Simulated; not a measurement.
**ClHOSi···HCl: density, localisation and related maps**

```yaml
atoms:
  - { symbol: Si, position_ang: [-0.8238, 0.1194, 0.3281] }
  - { symbol: H, position_ang: [1.4462, 0.1798, 1.7150] }
  - { symbol: Cl, position_ang: [2.4502, -0.1425, 0.8939] }
  - { symbol: Cl, position_ang: [-1.0218, 1.6444, -1.1125] }
  - { symbol: O, position_ang: [-1.1084, -1.2110, -0.6345] }
  - { symbol: H, position_ang: [-1.0558, -2.0593, -0.1755] }
```

Not at a stationary point (largest force 1.1 eV/Å).

Method: RKS B3LYP/def2-SVP.

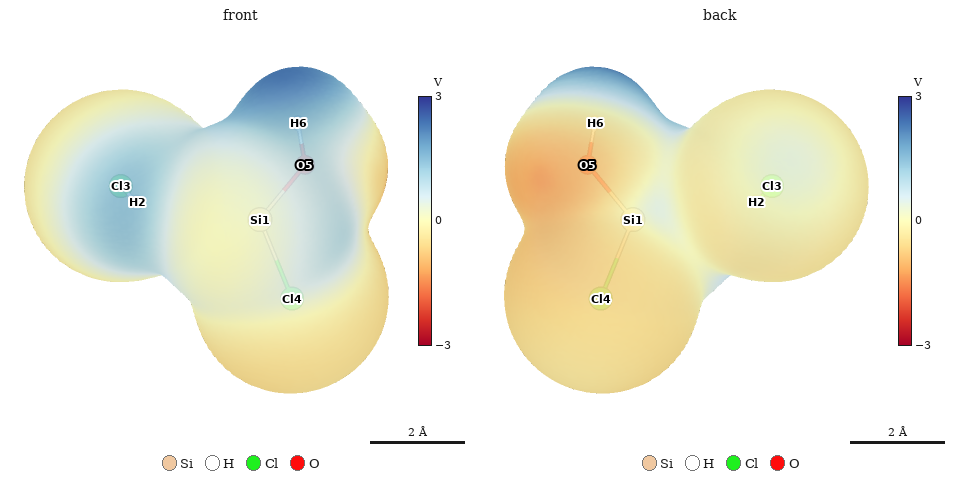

Figure 1. The electrostatic potential painted on the density surface at 0.001 e/bohr³, seen from the front and from behind; red is negative and blue positive.

Which sites attract a positive test charge, and which a negative one?

Answer. A positive charge is drawn to the negative regions and a negative charge to the positive ones. The most negative region (about −1.2 V) lies over O5, the most positive (about +2.3 V) over H6. Cl3 shows a σ-hole: about +0.3 V at the tip opposite its bond, against about −0.2 V on its flanks. O5 is a likely acceptor of a hydrogen bond.

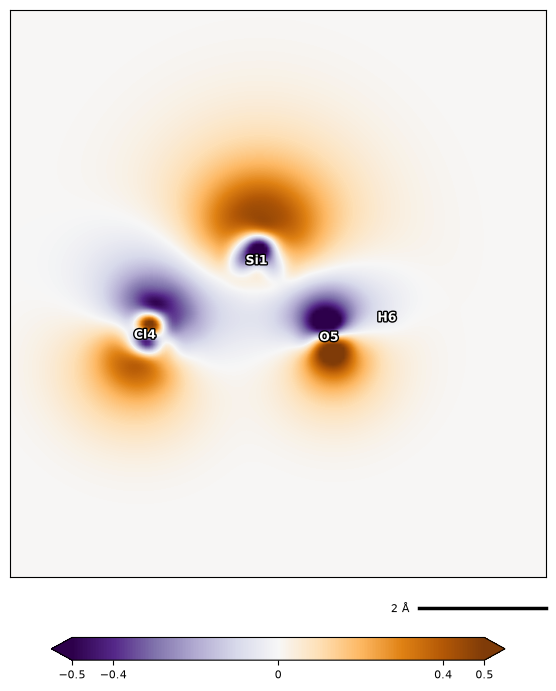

Figure 2. The HOMO on the plane of atoms Cl4, Si1 and O5 (values in Å⁻³ᐟ²; the overall sign is arbitrary).

Describe this orbital and give its energy.

Answer. It lies mainly on Si1 (about 55 %), Cl4 (about 20 %), O5 (about 15 %) and Cl3 (about 5 %). Its energy is −7.03 eV.

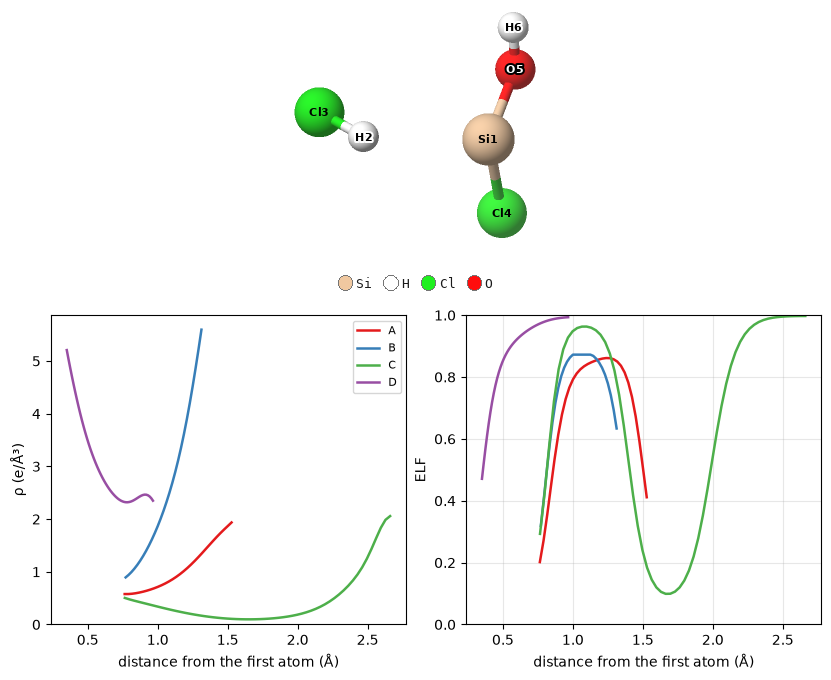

Figure 3. Electron density and electron localisation function along straight lines between neighbouring atoms. The curves leave out the atomic cores. The structure is drawn too.

Which curve belongs to which contact (O–H, Si–Cl, Si–H and Si–O)? The first atom named is at distance zero.

Answer. Curve A: Si–Cl (2.11 Å): ρ at the midpoint is about 0.78 e/Å³; the ELF peaks at about 0.85 between the atoms; a polar covalent bond. Curve B: Si–O (1.67 Å): ρ at the midpoint is about 1.1 e/Å³; the ELF peaks at about 0.85 between the atoms (a polar covalent bond). Curve C: Si1···H2 (2.66 Å): the density falls to about 0.1 e/Å³ on the way; the ELF dips to about 0.10 between them. Curve D: O–H (0.97 Å): ρ is about 3.6 e/Å³ halfway; the ELF climbs to about 1 towards the hydrogen, as it does in any bond to H (a covalent bond by its length).

Time and hardware: the B3LYP/def2-SVP relaxation behind this (6 atoms in its input) took 37 s of wall time on one thread of Arm Neoverse V1, with a peak memory of 0.18 GiB. The command was `dft run input.yaml --threads 1 --pin off --max-ram 2048MiB --backend cpu --events-out ev --progress --plain --runs-dir out`. The host was shared with other jobs. The program was a development build.
